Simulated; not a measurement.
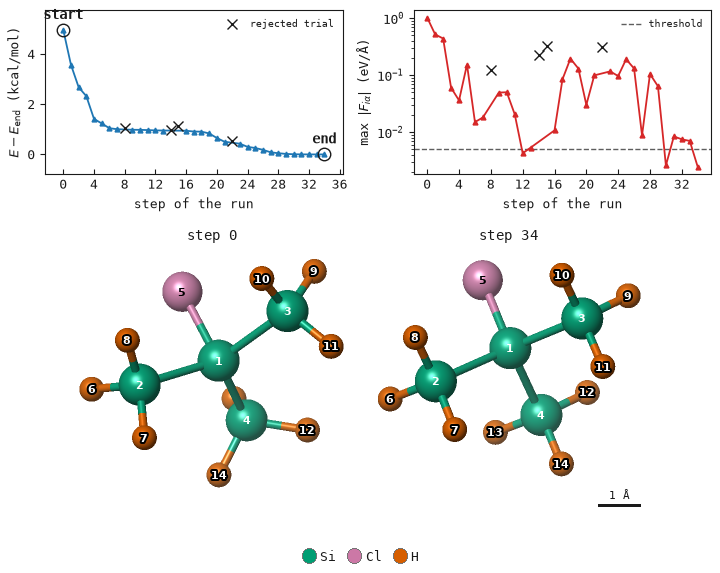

First and last geometry of a relaxation of Si₄H₉Cl, with the history of the run. Style: ball-and-stick. Shown from a free direction.

Theory: RKS PBE0-D4/def2-TZVP.

Input file:
```yaml
crystal:
  periodic: [false, false, false]
  atoms:
    - {symbol: Si, position_ang: [-1.064179, -0.093811, -0.317336]}
    - {symbol: Si, position_ang: [-0.891148, 1.322435, 1.529724]}
    - {symbol: Si, position_ang: [0.270259, 0.375981, -2.174394]}
    - {symbol: Si, position_ang: [-1.582108, -2.330797, 0.083159]}
    - {symbol: Cl, position_ang: [-2.896807, 0.737911, -1.087357]}
    - {symbol: H, position_ang: [-2.179981, 1.333721, 2.270257]}
    - {symbol: H, position_ang: [0.191389, 0.954581, 2.488393]}
    - {symbol: H, position_ang: [-0.613502, 2.710620, 1.059717]}
    - {symbol: H, position_ang: [-0.451993, 0.034706, -3.426965]}
    - {symbol: H, position_ang: [0.568881, 1.840485, -2.204659]}
    - {symbol: H, position_ang: [1.582153, -0.332017, -2.174979]}
    - {symbol: H, position_ang: [-0.672943, -3.206509, -0.710346]}
    - {symbol: H, position_ang: [-2.987785, -2.663400, -0.264541]}
    - {symbol: H, position_ang: [-1.357790, -2.647366, 1.522807]}
basis:
  gaussian: {orbitals: def2-TZVP}
hamiltonian: {xc: pbe0, dispersion: d4}
relax: {f_tol: 0.005, max_steps: 200}
```

Launched with:
```bash
dft run in.yaml --threads 4 --pin off --events-out ev --progress --plain --max-ram 66560MiB --backend cuda --devices 0, --max-vram 37GiB
```

Q: Did the run converge, and what did it change?

A: It converged. H12 moves most after the best rigid fit: 1.33 Å. Largest moves by element: H 1.33 Å, Cl 0.36 Å, Si 0.36 Å. Among the contacts that change: Si1–Cl5 2.155 → 2.085 Å, Si1–Si2 2.334 → 2.339 Å. Bond angles that change, for instance: Si2–Si1–Cl5 96.4° → 107.9°, Si3–Si1–Cl5 97.1° → 107.9°, Si2–Si1–Si3 117.7° → 111.0°. Among other motions, groups turn about Si1–Si4 by about 60°. Over 30 accepted moves (34 points after the start) the energy falls by 4.96 kcal/mol. Largest force component: 1 eV/Å at the start, 0.0025 eV/Å at the end. The line search rejected the trial steps at points 8, 14, 15, 22 of the run, counted from 0. The forces were under the threshold at step 12 (counted from 0), but the run went on from there. The run took about 90 s of wall time on a shared GPU.

```json
{"step": "0", "E − E(0), kcal/mol": "0.00", "largest force component, eV/Å": "1.0251", "note": ""}
{"step": "1", "E − E(0), kcal/mol": "-1.39", "largest force component, eV/Å": "0.5201", "note": ""}
{"step": "2", "E − E(0), kcal/mol": "-2.28", "largest force component, eV/Å": "0.4412", "note": ""}
{"step": "3", "E − E(0), kcal/mol": "-2.63", "largest force component, eV/Å": "0.0604", "note": ""}
{"step": "4", "E − E(0), kcal/mol": "-3.54", "largest force component, eV/Å": "0.0363", "note": ""}
{"step": "5", "E − E(0), kcal/mol": "-3.72", "largest force component, eV/Å": "0.1540", "note": ""}
{"step": "6", "E − E(0), kcal/mol": "-3.91", "largest force component, eV/Å": "0.0151", "note": ""}
{"step": "7", "E − E(0), kcal/mol": "-3.95", "largest force component, eV/Å": "0.0182", "note": ""}
{"step": "8", "E − E(0), kcal/mol": "-3.90", "largest force component, eV/Å": "0.1260", "note": "rejected"}
{"step": "9", "E − E(0), kcal/mol": "-3.97", "largest force component, eV/Å": "0.0497", "note": ""}
{"step": "10", "E − E(0), kcal/mol": "-3.98", "largest force component, eV/Å": "0.0504", "note": ""}
{"step": "11", "E − E(0), kcal/mol": "-3.99", "largest force component, eV/Å": "0.0207", "note": ""}
{"step": "13", "E − E(0), kcal/mol": "-4.00", "largest force component, eV/Å": "0.0054", "note": ""}
{"step": "14", "E − E(0), kcal/mol": "-3.97", "largest force component, eV/Å": "0.2283", "note": "rejected"}
{"step": "15", "E − E(0), kcal/mol": "-3.82", "largest force component, eV/Å": "0.3304", "note": "rejected"}
{"step": "16", "E − E(0), kcal/mol": "-4.01", "largest force component, eV/Å": "0.0108", "note": ""}
{"step": "18", "E − E(0), kcal/mol": "-4.05", "largest force component, eV/Å": "0.1959", "note": ""}
{"step": "19", "E − E(0), kcal/mol": "-4.12", "largest force component, eV/Å": "0.1312", "note": ""}
{"step": "20", "E − E(0), kcal/mol": "-4.30", "largest force component, eV/Å": "0.0303", "note": ""}
{"step": "21", "E − E(0), kcal/mol": "-4.45", "largest force component, eV/Å": "0.0996", "note": ""}
{"step": "23", "E − E(0), kcal/mol": "-4.53", "largest force component, eV/Å": "0.1170", "note": ""}
{"step": "24", "E − E(0), kcal/mol": "-4.65", "largest force component, eV/Å": "0.0969", "note": ""}
{"step": "25", "E − E(0), kcal/mol": "-4.70", "largest force component, eV/Å": "0.1910", "note": ""}
{"step": "26", "E − E(0), kcal/mol": "-4.77", "largest force component, eV/Å": "0.1316", "note": ""}
{"step": "28", "E − E(0), kcal/mol": "-4.91", "largest force component, eV/Å": "0.1052", "note": ""}
{"step": "29", "E − E(0), kcal/mol": "-4.94", "largest force component, eV/Å": "0.0643", "note": ""}
{"step": "30", "E − E(0), kcal/mol": "-4.95", "largest force component, eV/Å": "0.0026", "note": ""}
{"step": "31", "E − E(0), kcal/mol": "-4.95", "largest force component, eV/Å": "0.0085", "note": ""}
{"step": "33", "E − E(0), kcal/mol": "-4.96", "largest force component, eV/Å": "0.0071", "note": ""}
{"step": "34", "E − E(0), kcal/mol": "-4.96", "largest force component, eV/Å": "0.0025", "note": ""}
```

Hardware: one NVIDIA H100 GPU, with 4 threads of AMD EPYC 7R13. The host and GPU were shared, and the program was a development build.
